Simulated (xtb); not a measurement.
## Calculation of the molecule and its ions, with input and output: CH$_{6}$Cl$_{2}$GaN

CH$_{6}$Cl$_{2}$GaN, SMILES [NH3+][GaH2-][CH](Cl)Cl, computed with GFN1-xTB (xtb 6.7.1).

The geometry was optimised with GFN1-xTB.

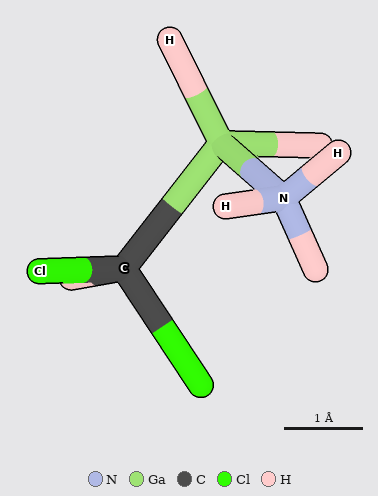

Figure 1. The structure as given in the input (stick view, seen at a tilt). Sticks mark near contacts.

## The input (coord)
```
$coord
     -0.874678634044      2.512296396384      1.051708177399  n
      2.010649699341     -0.402587253590      0.870181085868  ga
     -0.073264681852     -2.539319479966     -1.594607595743  c
     -3.052795862549     -3.285156586833     -0.132375315030  cl
     -0.693661768566     -0.687085521653     -4.379591471910  cl
     -0.477495997170      4.000871459274      2.175641687282  h
     -2.519685225531      1.762339686565      1.668117941991  h
     -1.214810439216      3.200251192054     -0.697441220816  h
      2.042964016072     -1.318405225368      3.655391729170  h
      4.239071437283      1.101785919702     -0.299464898969  h
      0.613669661711     -4.344990586568     -2.317579016502  h
$end
```

Hardware: 1 thread of Intel Xeon (Granite Rapids), 64 GiB of memory available, shared host.

Command:
```bash
xtb --acc 10 --gfn 1 -c 0 --vipea -- coord | tee coord.out
```

## Log
```
* xtb version 6.7.1
   ID    Z sym.   atoms
    1    7 n      1
    2   31 ga     2
    3    6 c      3
    4   17 cl     4, 5
    5    1 h      6-11

           -------------------------------------------------
          |                Calculation Setup                |
           -------------------------------------------------

          program call               : xtb --acc 10 --gfn 1 -c 0 --vipea -- coord
          coordinate file            : coord
          omp threads                :                     1

           -------------------------------------------------
          |                 G F N 1 - x T B                 |
           -------------------------------------------------

      * Hamiltonian:
        H0-scaling (s, p, d)           1.850000    2.250000    2.000000
        zeta-weighting                 0.000000
      * Dispersion:
        s8                             2.400000
        a1                             0.630000
        a2                             5.000000
        s9                             0.000000
      * Repulsion:
        kExp                           1.500000
        rExp                           1.000000
      * Coulomb:
        alpha                          2.000000
        third order                    atomic
        anisotropic                    false
      * Halogen bond correction:
        rad-scale                      1.300000
        damping                        0.440000

          ...................................................
          :                      SETUP                      :
          :.................................................:
          :  # basis functions                  50          :
          :  # atomic orbitals                  47          :
          :  # shells                           25          :
          :  # electrons                        32          :
          :  # halogen bonds                     2          :
          :  max. iterations                   250          :
          :  Hamiltonian                  GFN1-xTB          :
          :  restarted?                      false          :
          :  GBSA solvation                  false          :
          :  PC potential                    false          :
          :  electronic temp.          300.0000000     K    :
          :  accuracy                   10.0000000          :
          :  -> integral cutoff          0.2000000E+02      :
          :  -> integral neglect         0.1000000E-06      :
          :  -> SCF convergence          0.1000000E-04 Eh   :
          :  -> wf. convergence          0.2000000E-03 e    :
          :  Broyden damping             0.4000000          :
          :  net charge                          0          :
          :  unpaired electrons                  0          :
          ...................................................

 iter      E             dE          RMSdq      gap      omega  full diag
   1    -18.4433810 -0.184434E+02  0.546E+00    5.25       0.0  T
   2    -18.5012791 -0.578982E-01  0.330E+00    5.16       1.0  T
   3    -18.5030702 -0.179106E-02  0.108E+00    5.11       1.0  T
   4    -18.5037187 -0.648541E-03  0.197E-01    5.10       1.0  T
   5    -18.5038393 -0.120595E-03  0.188E-02    5.11       1.6  T
   6    -18.5038411 -0.174691E-05  0.441E-03    5.11       6.8  T
   7    -18.5038411 -0.410985E-07  0.878E-04    5.11      34.3  T
   8    -18.5038411 -0.164910E-08  0.214E-04    5.11     140.8  T

   *** convergence criteria satisfied after 8 iterations ***

         #    Occupation            Energy/Eh            Energy/eV
      -------------------------------------------------------------
         1        2.0000           -0.9044570             -24.6115
       ...           ...                  ...                  ...
        10        2.0000           -0.5011185             -13.6361
        11        2.0000           -0.4845723             -13.1859
        12        2.0000           -0.4654260             -12.6649
        13        2.0000           -0.4538628             -12.3502
        14        2.0000           -0.4510327             -12.2732
        15        2.0000           -0.4408546             -11.9963
        16        2.0000           -0.4018913             -10.9360 (HOMO)
        17                         -0.2141098              -5.8262 (LUMO)
        18                         -0.1823529              -4.9621
        19                         -0.1794676              -4.8836
        20                         -0.1254420              -3.4135
        21                         -0.1253091              -3.4098
       ...                                ...                  ...
        47                          0.9300574              25.3081
      -------------------------------------------------------------
                  HL-Gap            0.1877815 Eh            5.1098 eV
             Fermi-level           -0.3080005 Eh           -8.3811 eV

 SCC (total)                   0 d,  0 h,  0 min,  0.009 sec
 SCC setup                      ...        0 min,  0.000 sec (  0.681%)
 Dispersion                     ...        0 min,  0.000 sec (  0.304%)
 classical contributions        ...        0 min,  0.000 sec (  0.160%)
 integral evaluation            ...        0 min,  0.002 sec ( 26.619%)
 iterations                     ...        0 min,  0.002 sec ( 23.826%)
 molecular gradient             ...        0 min,  0.004 sec ( 47.288%)
 printout                       ...        0 min,  0.000 sec (  1.063%)

         :::::::::::::::::::::::::::::::::::::::::::::::::::::
         ::                     SUMMARY                     ::
         :::::::::::::::::::::::::::::::::::::::::::::::::::::
         :: total energy             -18.408312590914 Eh    ::
         :: gradient norm              0.000073153075 Eh/a0 ::
         :: HOMO-LUMO gap              5.109795519534 eV    ::
         ::.................................................::
         :: SCC energy               -18.503841123633 Eh    ::
         :: -> electrostatic           0.020746921977 Eh    ::
         :: repulsion energy           0.100207015219 Eh    ::
         :: dispersion energy         -0.004678482500 Eh    ::
         :: halogen bond corr.         0.000000000000 Eh    ::
         :: add. restraining           0.000000000000 Eh    ::
         :: total charge              -0.000000000000 e     ::
         :::::::::::::::::::::::::::::::::::::::::::::::::::::

           -------------------------------------------------
          |        vertical delta SCC IP calculation        |
           -------------------------------------------------

 iter      E             dE          RMSdq      gap      omega  full diag
   1    -17.9822476 -0.179822E+02  0.134E+00    5.11       0.0  T
   2    -18.0012292 -0.189816E-01  0.147E+00    4.96       1.0  T
   3    -18.0053346 -0.410535E-02  0.954E-01    4.93       1.0  T
   4    -18.0062528 -0.918209E-03  0.981E-02    4.79       1.0  T
   5    -18.0063146 -0.617665E-04  0.474E-02    4.81       1.0  T
   6    -18.0063199 -0.531601E-05  0.142E-02    4.81       2.1  T
   7    -18.0063203 -0.368017E-06  0.459E-03    4.81       6.6  T
   8    -18.0063203 -0.544610E-07  0.321E-03    4.81       9.4  T
   9    -18.0063204 -0.669055E-07  0.191E-04    4.81     157.5  T
  10    -18.0063204 -0.330843E-09  0.374E-05    4.81     807.0  T
     SCC iter.                  ...        0 min,  0.002 sec
     gradient                   ...        0 min,  0.004 sec
------------------------------------------------------------------------
empirical IP shift (eV):    4.8455
delta SCC IP (eV):    8.6927
------------------------------------------------------------------------
           -------------------------------------------------
          |        vertical delta SCC EA calculation        |
           -------------------------------------------------

 iter      E             dE          RMSdq      gap      omega  full diag
   1    -18.5322379 -0.185322E+02  0.229E+00    0.77       0.0  T
   2    -18.5853172 -0.530793E-01  0.204E+00    0.32       1.0  T
   3    -18.6115545 -0.262373E-01  0.130E+00    0.79       1.0  T
   4    -18.5223844  0.891701E-01  0.171E+00    0.42       1.0  T
   5    -18.6146456 -0.922613E-01  0.419E-01    0.61       1.0  T
   6    -18.6154110 -0.765390E-03  0.340E-01    0.54       1.0  T
   7    -18.6180629 -0.265189E-02  0.177E-01    0.41       1.0  T
   8    -18.6185539 -0.490946E-03  0.115E-01    0.37       1.0  T
   9    -18.6182147  0.339179E-03  0.140E-01    0.30       1.0  T
  10    -18.6190149 -0.800246E-03  0.172E-02    0.33       1.8  T
  11    -18.6190215 -0.655699E-05  0.181E-03    0.33      16.7  T
  12    -18.6190214  0.526440E-07  0.175E-03    0.33      17.2  T
     SCC iter.                  ...        0 min,  0.002 sec
     gradient                   ...        0 min,  0.004 sec
------------------------------------------------------------------------
empirical EA shift (eV):    4.8455
delta SCC EA (eV):   -1.7113
------------------------------------------------------------------------
           -------------------------------------------------
          |                Property Printout                |
           -------------------------------------------------

    * Orbital Energies and Occupations

         #    Occupation            Energy/Eh            Energy/eV
      -------------------------------------------------------------
         1        2.0000           -0.6999163             -19.0457
       ...           ...                  ...                  ...
         5        2.0000           -0.4239121             -11.5352
         6        2.0000           -0.4208201             -11.4511
         7        2.0000           -0.3931398             -10.6979
         8        2.0000           -0.3513068              -9.5595
         9        2.0000           -0.3466554              -9.4330
        10        2.0000           -0.3236321              -8.8065
        11        2.0000           -0.3146133              -8.5611
        12        2.0000           -0.2950079              -8.0276
        13        2.0000           -0.2811324              -7.6500
        14        2.0000           -0.2765463              -7.5252
        15        2.0000           -0.2753259              -7.4920
        16        2.0000           -0.2184793              -5.9451
        17        0.9983           -0.0217477              -0.5918 (HOMO)
        18        0.0017           -0.0096025              -0.2613 (LUMO)
        19                          0.0156707               0.4264
        20                          0.0453820               1.2349
        21                          0.0463970               1.2625
        22                          0.0564971               1.5374
        23                          0.0978529               2.6627
        24                          0.1101433               2.9972
        25                          0.1120408               3.0488
        26                          0.1199764               3.2647
        27                          0.1524813               4.1492
        28                          0.1525445               4.1509
       ...                                ...                  ...
        47                          1.0899256              29.6584
      -------------------------------------------------------------
                  HL-Gap            0.0121452 Eh            0.3305 eV
             Fermi-level           -0.0678943 Eh           -1.8475 eV

  Mulliken/CM5 charges         n(s)   n(p)   n(d)
     1n    -0.38503 -0.97376   1.453  3.932  0.000
     2ga    0.01861 -0.08236   1.259  1.436  0.286
     3c     0.07728  0.03463   1.221  2.701  0.000
     4cl   -0.40212 -0.40582   1.927  5.385  0.090
     5cl   -0.40210 -0.40581   1.927  5.385  0.090
     6h     0.11945  0.30631   0.881  0.000  0.000
     7h     0.17590  0.36411   0.824  0.000  0.000
     8h     0.17603  0.36426   0.824  0.000  0.000
     9h    -0.16584 -0.10694   1.166  0.000  0.000
    10h    -0.16583 -0.10693   1.166  0.000  0.000
    11h    -0.04634  0.01230   1.046  0.000  0.000

Wiberg/Mayer (AO) data.
largest (>0.10) Wiberg bond orders for each atom

 ---------------------------------------------------------------------------
     #   Z sym  total        # sym  WBO       # sym  WBO       # sym  WBO
 ---------------------------------------------------------------------------
     1   7 n    3.297 --     6 h    0.942     7 h    0.937     8 h    0.937
                             2 ga   0.426
     2  31 ga   3.495 --     3 c    0.866    10 h    0.866     9 h    0.866
                             1 n    0.426     4 cl   0.195     5 cl   0.195
     3   6 c    3.632 --    11 h    0.991     2 ga   0.866     5 cl   0.786
                             4 cl   0.786
     4  17 cl   1.185 --     3 c    0.786     2 ga   0.195
     5  17 cl   1.185 --     3 c    0.786     2 ga   0.195
     6   1 h    1.102 --     1 n    0.942
     7   1 h    1.036 --     1 n    0.937
     8   1 h    1.036 --     1 n    0.937
     9   1 h    0.979 --     2 ga   0.866
    10   1 h    0.979 --     2 ga   0.866
    11   1 h    1.108 --     3 c    0.991
 ---------------------------------------------------------------------------

Topologies differ in total number of bonds
Writing topology from bond orders to xtbtopo.mol

 dipole moment from electron density (au)
     X       Y       Z
   0.0904   2.3952   1.5165  total (Debye):    7.209

           -------------------------------------------------
          | TOTAL ENERGY              -18.523492908461 Eh   |
          | GRADIENT NORM               0.109631031233 Eh/α |
          | HOMO-LUMO GAP               0.330487422854 eV   |
           -------------------------------------------------

------------------------------------------------------------------------
------------------------------------------------------------------------
 total:
 *  cpu-time:     0 d,  0 h,  0 min,  0.033 sec
 * ratio c/w:     1.000 speedup
 SCF:
 *  cpu-time:     0 d,  0 h,  0 min,  0.028 sec
 * ratio c/w:     1.000 speedup
```

## Standard error
```
normal termination of xtb
```

## Results in brief

| quantity | value |
| --- | --- |
| outcome | converged |
| electrons treated | 32 |
| total energy | −18.408313 hartree |
| dispersion energy | −0.004678 hartree |
| basis functions | 50 |
| peak memory | 0.068 GiB |

Settings noted for this run: method = gfn1-xtb; task = vipea; x = {"accuracy": 10}; geo = {"prev": "A"}. These settings are looser than, or depart from, a standard set-up, so the numbers are not reference values for this system.
